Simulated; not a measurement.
**SnPb2Se3: geometry relaxation (part 1 of 2)**

- system: SnPb2Se3 (P6/mmm, 6 atoms in the cell)
- method: DFT, PBEsol, plane waves, PAW, no spin polarisation

The structure was built on a prototype by a generator; it need not be a known phase.

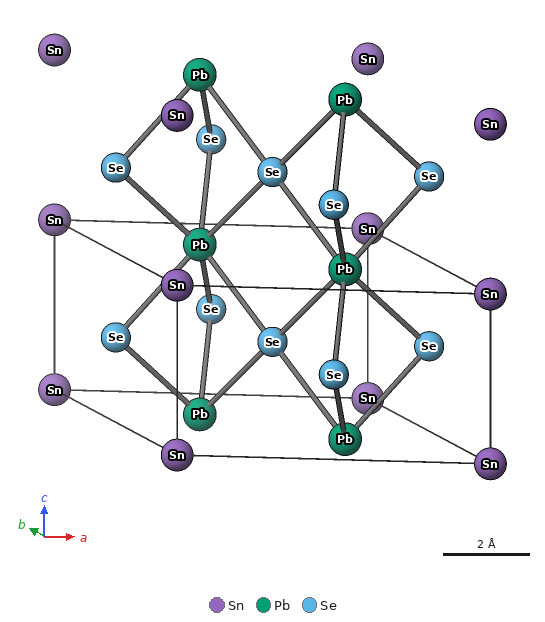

*The starting structure (ball-and-stick view of the cell of the calculation, repeated 1 × 1 × 2, seen slightly off an axis). An atom can appear more than once, as a periodic image.*

Input:
```yaml
crystal:
  lattice:
    - [7.36777094, 0.0, 0.0]
    - [-3.68388547, 6.3806768, 0.0]
    - [0.0, 0.0, 4.06585822]
  atoms:
    - { symbol: Sn, position: [0.0, 0.0, 0.0] }
    - { symbol: Pb, position: [0.33333333, 0.66666667, 0.0] }
    - { symbol: Pb, position: [0.66666667, 0.33333333, 0.0] }
    - { symbol: Se, position: [0.5, 0.0, 0.5] }
    - { symbol: Se, position: [0.0, 0.5, 0.5] }
    - { symbol: Se, position: [0.5, 0.5, 0.5] }
kpoints:
  mp_grid: { grid: [6, 6, 6] }
hamiltonian:
  xc: pbesol
scf:
  occupations: { method: fermi_dirac, width: 0.03 }
relax:
  f_tol: 0.01
  cell: {}
  max_steps: 120
```

Hardware: 2 threads of Arm Neoverse V2, 24 GiB of memory available, shared host.

Command:
```bash
dft run input.yaml --threads 2 --pin off --max-ram 2211MiB --backend cpu --events-out ev --progress --plain --runs-dir out
```

Log:
```
Engine: dft, aarch64-unknown-linux-gnu
Pseudopotentials: kind: paw
Pseudopotential: Sn, paw, valence charge 14, recommended cutoff 420 eV (normal), Sn.paw
Pseudopotential: Pb, paw, valence charge 14, recommended cutoff 420 eV (normal), Pb.paw
Pseudopotential: Se, paw, valence charge 16, recommended cutoff 420 eV (normal), Se.paw
Functional definition: PBEsol
  exchange = pbesol_x
  correlation = pbesol_c
Crystal: 6 atoms, lattice volume = 191.142 Å³
Basis set: ecut = 420 eV, 3781 PW (Γ), exchange–correlation on 100×100×60 points (8 copies of the dense FFT grid, shifted against one another)
Bands: 54, of which v1, the nominal top of the filled ones, is band 45 counted from 1 (44 counted from 0)
Symmetry: 24 space group operations
Space group: P6/mmm (ITA 191), of the structure as read, at distance tolerance 5.8e-5 Å
k-points: 28 of 216
Non-local potential: Sn, projectors of the file, l = 0: 2, l = 1: 2, l = 2: 2, l = 3: 2
Non-local potential: Pb, projectors of the file, l = 0: 2, l = 1: 2, l = 2: 2, l = 3: 2
Non-local potential: Se, projectors of the file, l = 0: 2, l = 1: 2, l = 2: 3, l = 3: 1
PAW form: soft (Blöchl's): semilocal exchange-correlation on the pseudo side does not see the compensation charge
PAW frozen core: Sn, regenerated for the run's functional, and the local potential with it (the file was generated under x = pbe(κ = 0.804, μ = 0.2195149727645171), c = pbe(β = 0.06672455060314922))
PAW frozen core: Pb, regenerated for the run's functional, and the local potential with it (the file was generated under x = pbe(κ = 0.804, μ = 0.2195149727645171), c = pbe(β = 0.06672455060314922))
PAW frozen core: Se, regenerated for the run's functional, and the local potential with it (the file was generated under x = pbe(κ = 0.804, μ = 0.2195149727645171), c = pbe(β = 0.06672455060314922))
PAW one-centre angular grid: Sn, 590 points (default); XC on 64 Gauss nodes
PAW one-centre angular grid: Pb, 590 points (default); XC on 64 Gauss nodes
PAW one-centre angular grid: Se, 590 points (default); XC on 64 Gauss nodes
Initial density: superposition of atomic densities (neutral atoms: chi_scale 0, normalization atom), corrected by the library's trained network
Initial wavefunctions: pseudopotential atomic-orbital guess
Functional: x = pbesol(κ = 0.804, μ = 0.12345679012345678), c = pbesol(β = 0.046)
SCF iter   1: F=—  HF=-45731.338135 eV  |F-HF|=—  |Δ(HF+E_count)|=         —  Δρ=4.51e-3  dr2=2.11e-1  ethr=1.77e-3  ⟨swp⟩=7.6  Hψ=6121  notcnv=0  defer=11
preconditioner: auto → Kerker (q_TF=auto, 2.406 Å⁻¹)  [metal: Δε(μ)=0.010 eV  Ē_g=12.625 eV  σ=0.030 eV  W_gap=0.09  n_scr=44 (ndim 8)  ℏωp=19.0 eV  f_vac=0.001  D(μ)=5.24/eV (n_scr^D=32)]
SCF iter   2: F=—  HF=-45731.312327 eV  |F-HF|=—  |Δ(HF+E_count)|=   2.58e-2  Δρ=2.52e-3  dr2=5.46e-2  ethr=2.35e-4  ⟨swp⟩=2.0  Hψ=1866  notcnv=0  defer=46
SCF iter   3: F=—  HF=-45731.302632 eV  |F-HF|=—  |Δ(HF+E_count)|=   9.69e-3  Δρ=7.25e-4  dr2=4.04e-3  ethr=6.06e-5  ⟨swp⟩=2.2  Hψ=1943  notcnv=0  defer=58
SCF iter   4: F=—  HF=-45731.301993 eV  |F-HF|=—  |Δ(HF+E_count)|=   6.39e-4  Δρ=3.56e-4  dr2=5.66e-4  ethr=4.48e-6  ⟨swp⟩=2.0  Hψ=2229  notcnv=0  defer=58
SCF iter   5: F=—  HF=-45731.301834 eV  |F-HF|=—  |Δ(HF+E_count)|=   1.59e-4  Δρ=1.76e-4  dr2=7.27e-5  ethr=6.28e-7  ⟨swp⟩=2.0  Hψ=2716  notcnv=0  defer=58
SCF iter   6: F=—  HF=-45731.301785 eV  |F-HF|=—  |Δ(HF+E_count)|=   4.86e-5  Δρ=6.65e-5  dr2=1.92e-5  ethr=8.08e-8  ⟨swp⟩=2.0  Hψ=1733  notcnv=0  defer=58
SCF iter   7: F=—  HF=-45731.301788 eV  |F-HF|=—  |Δ(HF+E_count)|=   3.12e-6  Δρ=2.22e-5  dr2=1.68e-6  ethr=2.14e-8  ⟨swp⟩=2.0  Hψ=2261  notcnv=0  defer=58
SCF iter   8: F=—  HF=-45731.301788 eV  |F-HF|=—  |Δ(HF+E_count)|=   3.25e-7  Δρ=8.80e-6  dr2=1.76e-7  ethr=1.87e-9  ⟨swp⟩=2.0  Hψ=2294  notcnv=0  defer=58
SCF iter   9: F=-45731.301788 eV  HF=-45731.301788 eV  |F-HF|=6.69e-9  |Δ(HF+E_count)|=   3.65e-9  Δρ=2.49e-6  dr2=2.70e-8  ethr=1.11e-10  ⟨swp⟩=4.5  Hψ=4989  notcnv=0
SCF 1 converged in 9 iterations: F = -45731.301788 eV  dr2 = 2.70e-8
  greatest PAW one-centre occupation: 1.000 electrons in one spin orbital (limit 2), on the Se atom at site 3 (counted from 0), in its partial waves of l = 2
relax step   1: F+E_penalty+E_count = -45731.30178842 eV  Δ(F+E_penalty+E_count) = +0.000e0 eV  max|allowed force component| = 1.600e-17 eV/Å  Δτ_max = 0.0000 Å  P = -1.393 GPa  Ω = 191.142 Å³  (9 SCF iters, dr2 threshold 1.00e-7 eV, accepted)
Crystal: 6 atoms, lattice volume = 184.861 Å³
Basis set: ecut = 420 eV, 3589 PW (Γ), exchange–correlation on 100×100×60 points (8 copies of the dense FFT grid, shifted against one another)
Initial density: handed on by an earlier stage of this run
Initial wavefunctions: those handed on with the density
iter 1 solved again at ethr=3.66e-4 eV; its pass at ethr=3.10e-3 eV (dr2=3.29e-1 eV) is discarded
SCF iter   1: F=—  HF=-45731.499856 eV  |F-HF|=—  |Δ(HF+E_count)|=         —  Δρ=5.62e-3  dr2=3.29e-1  ethr=3.66e-4  ⟨swp⟩=1.8  Hψ=7378  notcnv=0
preconditioner: auto → Kerker (q_TF=auto, 2.420 Å⁻¹)  [metal: Δε(μ)=0.039 eV  Ē_g=12.781 eV  σ=0.030 eV  W_gap=0.29  n_scr=44 (ndim 8)  ℏωp=19.3 eV  f_vac=0.000  D(μ)=5.87/eV (n_scr^D=44)]
SCF iter   2: F=—  HF=-45731.466851 eV  |F-HF|=—  |Δ(HF+E_count)|=   3.30e-2  Δρ=2.58e-3  dr2=6.50e-2  ethr=3.65e-4  ⟨swp⟩=2.0  Hψ=1591  notcnv=0
SCF iter   3: F=—  HF=-45731.457940 eV  |F-HF|=—  |Δ(HF+E_count)|=   8.91e-3  Δρ=7.50e-4  dr2=4.77e-3  ethr=7.22e-5  ⟨swp⟩=2.5  Hψ=3154  notcnv=0  defer=41
SCF iter   4: F=—  HF=-45731.456434 eV  |F-HF|=—  |Δ(HF+E_count)|=   1.51e-3  Δρ=4.97e-4  dr2=8.71e-4  ethr=5.30e-6  ⟨swp⟩=2.0  Hψ=2031  notcnv=0  defer=41
SCF iter   5: F=—  HF=-45731.456357 eV  |F-HF|=—  |Δ(HF+E_count)|=   7.72e-5  Δρ=1.53e-4  dr2=7.07e-5  ethr=9.68e-7  ⟨swp⟩=2.1  Hψ=2688  notcnv=0  defer=41
SCF iter   6: F=—  HF=-45731.456270 eV  |F-HF|=—  |Δ(HF+E_count)|=   8.69e-5  Δρ=5.59e-5  dr2=1.21e-5  ethr=7.86e-8  ⟨swp⟩=2.0  Hψ=2717  notcnv=0  defer=41
SCF iter   7: F=—  HF=-45731.456272 eV  |F-HF|=—  |Δ(HF+E_count)|=   2.33e-6  Δρ=1.96e-5  dr2=1.29e-6  ethr=1.34e-8  ⟨swp⟩=2.0  Hψ=2121  notcnv=0  defer=41
SCF iter   8: F=-45731.456272 eV  HF=-45731.456273 eV  |F-HF|=7.58e-8  |Δ(HF+E_count)|=   1.57e-7  Δρ=7.43e-6  dr2=1.73e-7  ethr=6.67e-10  ⟨swp⟩=5.0  Hψ=5660  notcnv=0
SCF 2 converged in 8 iterations: F = -45731.456272 eV  dr2 = 1.73e-7
  greatest PAW one-centre occupation: 1.000 electrons in one spin orbital (limit 2), on the Se atom at site 4 (counted from 0), in its partial waves of l = 2
relax step   2: F+E_penalty+E_count = -45731.45627248 eV  Δ(F+E_penalty+E_count) = -1.545e-1 eV  max|allowed force component| = 1.388e-17 eV/Å  Δτ_max = 0.0000 Å  P = +0.182 GPa  Ω = 184.861 Å³  energy of the carried Pulay correction = +5.765e-4 eV  (8 SCF iters, dr2 threshold 6.00e-7 eV, accepted)
Crystal: 6 atoms, lattice volume = 185.519 Å³
Basis set: ecut = 420 eV, 3595 PW (Γ), exchange–correlation on 100×100×60 points (8 copies of the dense FFT grid, shifted against one another)
iter 1 solved again at ethr=2.10e-4 eV; its pass at ethr=3.10e-3 eV (dr2=1.89e-1 eV) is discarded
SCF iter   1: F=—  HF=-45731.496491 eV  |F-HF|=—  |Δ(HF+E_count)|=         —  Δρ=4.51e-3  dr2=1.88e-1  ethr=2.10e-4  ⟨swp⟩=2.2  Hψ=9429  notcnv=0
preconditioner: auto → Kerker (q_TF=auto, 2.418 Å⁻¹)  [metal: Δε(μ)=0.015 eV  Ē_g=12.901 eV  σ=0.030 eV  W_gap=0.12  n_scr=44 (ndim 8)  ℏωp=19.3 eV  f_vac=0.000  D(μ)=5.11/eV (n_scr^D=32)]
SCF iter   2: F=—  HF=-45731.476006 eV  |F-HF|=—  |Δ(HF+E_count)|=   2.05e-2  Δρ=2.22e-3  dr2=4.13e-2  ethr=2.09e-4  ⟨swp⟩=1.9  Hψ=1552  notcnv=0
SCF iter   3: F=—  HF=-45731.470386 eV  |F-HF|=—  |Δ(HF+E_count)|=   5.62e-3  Δρ=5.04e-4  dr2=6.99e-4  ethr=4.59e-5  ⟨swp⟩=2.3  Hψ=2100  notcnv=0
SCF iter   4: F=—  HF=-45731.470176 eV  |F-HF|=—  |Δ(HF+E_count)|=   2.10e-4  Δρ=2.95e-4  dr2=2.71e-4  ethr=7.77e-7  ⟨swp⟩=2.0  Hψ=2866  notcnv=0
SCF iter   5: F=—  HF=-45731.470062 eV  |F-HF|=—  |Δ(HF+E_count)|=   1.14e-4  Δρ=1.56e-4  dr2=1.87e-4  ethr=3.02e-7  ⟨swp⟩=2.0  Hψ=2749  notcnv=0
SCF iter   6: F=—  HF=-45731.470060 eV  |F-HF|=—  |Δ(HF+E_count)|=   2.16e-6  Δρ=1.11e-4  dr2=9.65e-5  ethr=2.08e-7  ⟨swp⟩=2.0  Hψ=1683  notcnv=0
SCF iter   7: F=—  HF=-45731.470052 eV  |F-HF|=—  |Δ(HF+E_count)|=   7.76e-6  Δρ=3.41e-5  dr2=8.10e-6  ethr=1.07e-7  ⟨swp⟩=1.0  Hψ=1506  notcnv=0
SCF iter   8: F=—  HF=-45731.470051 eV  |F-HF|=—  |Δ(HF+E_count)|=   1.16e-6  Δρ=7.12e-6  dr2=9.11e-8  ethr=6.67e-10  ⟨swp⟩=3.8  Hψ=6843  notcnv=0
SCF iter   9: F=-45731.470050 eV  HF=-45731.470051 eV  |F-HF|=1.65e-7  |Δ(HF+E_count)|=   1.48e-7  Δρ=3.19e-6  dr2=2.96e-8  ethr=1.01e-10  ⟨swp⟩=4.0  Hψ=5379  notcnv=0
SCF 3 converged in 9 iterations: F = -45731.470050 eV  dr2 = 2.96e-8
  greatest PAW one-centre occupation: 1.000 electrons in one spin orbital (limit 2), on the Se atom at site 5 (counted from 0), in its partial waves of l = 2
relax step   3: F+E_penalty+E_count = -45731.47005040 eV  Δ(F+E_penalty+E_count) = -1.378e-2 eV  max|allowed force component| = 5.551e-17 eV/Å  Δτ_max = 0.0000 Å  P = +0.677 GPa  Ω = 185.519 Å³  energy of the carried Pulay correction = +4.835e-4 eV  (9 SCF iters, dr2 threshold 6.00e-7 eV, accepted)
Crystal: 6 atoms, lattice volume = 187.452 Å³
Basis set: ecut = 420 eV, 3613 PW (Γ), exchange–correlation on 100×100×60 points (8 copies of the dense FFT grid, shifted against one another)
iter 1 solved again at ethr=5.49e-5 eV; its pass at ethr=3.10e-3 eV (dr2=4.94e-2 eV) is discarded
SCF iter   1: F=—  HF=-45731.495871 eV  |F-HF|=—  |Δ(HF+E_count)|=         —  Δρ=2.16e-3  dr2=5.00e-2  ethr=5.49e-5  ⟨swp⟩=2.9  Hψ=8631  notcnv=0
preconditioner: auto → Kerker (q_TF=auto, 2.414 Å⁻¹)  [metal: Δε(μ)=0.049 eV  Ē_g=12.879 eV  σ=0.030 eV  W_gap=0.37  n_scr=44 (ndim 8)  ℏωp=19.2 eV  f_vac=0.000  D(μ)=4.51/eV (n_scr^D=32)]
SCF iter   2: F=—  HF=-45731.490659 eV  |F-HF|=—  |Δ(HF+E_count)|=   5.21e-3  Δρ=1.06e-3  dr2=1.06e-2  ethr=5.49e-5  ⟨swp⟩=1.5  Hψ=1525  notcnv=0
SCF iter   3: F=—  HF=-45731.489157 eV  |F-HF|=—  |Δ(HF+E_count)|=   1.50e-3  Δρ=2.52e-4  dr2=2.48e-4  ethr=1.17e-5  ⟨swp⟩=2.1  Hψ=2259  notcnv=0
SCF iter   4: F=—  HF=-45731.489006 eV  |F-HF|=—  |Δ(HF+E_count)|=   1.51e-4  Δρ=1.61e-4  dr2=7.46e-5  ethr=2.76e-7  ⟨swp⟩=2.0  Hψ=2763  notcnv=0
SCF iter   5: F=—  HF=-45731.489000 eV  |F-HF|=—  |Δ(HF+E_count)|=   5.87e-6  Δρ=6.81e-5  dr2=2.34e-5  ethr=8.29e-8  ⟨swp⟩=2.2  Hψ=2646  notcnv=0
SCF iter   6: F=—  HF=-45731.489001 eV  |F-HF|=—  |Δ(HF+E_count)|=   7.46e-7  Δρ=2.33e-5  dr2=2.44e-6  ethr=2.60e-8  ⟨swp⟩=2.1  Hψ=2419  notcnv=0
SCF iter   7: F=-45731.489001 eV  HF=-45731.489001 eV  |F-HF|=1.18e-8  |Δ(HF+E_count)|=   3.81e-9  Δρ=5.25e-6  dr2=7.64e-8  ethr=6.67e-10  ⟨swp⟩=5.0  Hψ=5778  notcnv=0
SCF 4 converged in 7 iterations: F = -45731.489001 eV  dr2 = 7.64e-8
relax step   4: F+E_penalty+E_count = -45731.48900100 eV  Δ(F+E_penalty+E_count) = -1.895e-2 eV  max|allowed force component| = 7.012e-30 eV/Å  Δτ_max = 0.0000 Å  P = -0.049 GPa  Ω = 187.452 Å³  energy of the carried Pulay correction = +3.076e-4 eV  (7 SCF iters, dr2 threshold 6.00e-7 eV, accepted)
Crystal: 6 atoms, lattice volume = 187.362 Å³
iter 1 solved again at ethr=8.00e-7 eV; its pass at ethr=3.10e-3 eV (dr2=7.20e-4 eV) is discarded
SCF iter   1: F=—  HF=-45731.489415 eV  |F-HF|=—  |Δ(HF+E_count)|=         —  Δρ=2.63e-4  dr2=6.93e-4  ethr=8.00e-7  ⟨swp⟩=2.9  Hψ=6899  notcnv=0
preconditioner: auto → Kerker (q_TF=auto, 2.414 Å⁻¹)  [metal: Δε(μ)=0.020 eV  Ē_g=12.865 eV  σ=0.030 eV  W_gap=0.16  n_scr=44 (ndim 8)  ℏωp=19.2 eV  f_vac=0.000  D(μ)=6.19/eV (n_scr^D=44)]
SCF iter   2: F=—  HF=-45731.489348 eV  |F-HF|=—  |Δ(HF+E_count)|=   6.75e-5  Δρ=1.01e-4  dr2=8.05e-5  ethr=7.70e-7  ⟨swp⟩=1.0  Hψ=1512  notcnv=0
SCF iter   3: F=—  HF=-45731.489346 eV  |F-HF|=—  |Δ(HF+E_count)|=   1.88e-6  Δρ=3.31e-5  dr2=6.69e-6  ethr=8.94e-8  ⟨swp⟩=1.4  Hψ=1551  notcnv=0
SCF iter   4: F=—  HF=-45731.489266 eV  |F-HF|=—  |Δ(HF+E_count)|=   8.02e-5  Δρ=1.26e-5  dr2=4.34e-7  ethr=7.43e-9  ⟨swp⟩=2.0  Hψ=2752  notcnv=0
SCF iter   5: F=-45731.489266 eV  HF=-45731.489266 eV  |F-HF|=3.41e-8  |Δ(HF+E_count)|=   9.34e-9  Δρ=5.10e-6  dr2=7.08e-8  ethr=8.10e-11  ⟨swp⟩=5.9  Hψ=6798  notcnv=0
SCF 5 converged in 5 iterations: F = -45731.489266 eV  dr2 = 7.08e-8
```

Cost: the PBEsol relaxation behind this (6 atoms in its input) took 45 s (wall time) on 2 threads of Arm Neoverse V2. The machine was shared, so the time is rough. The program was a development build.
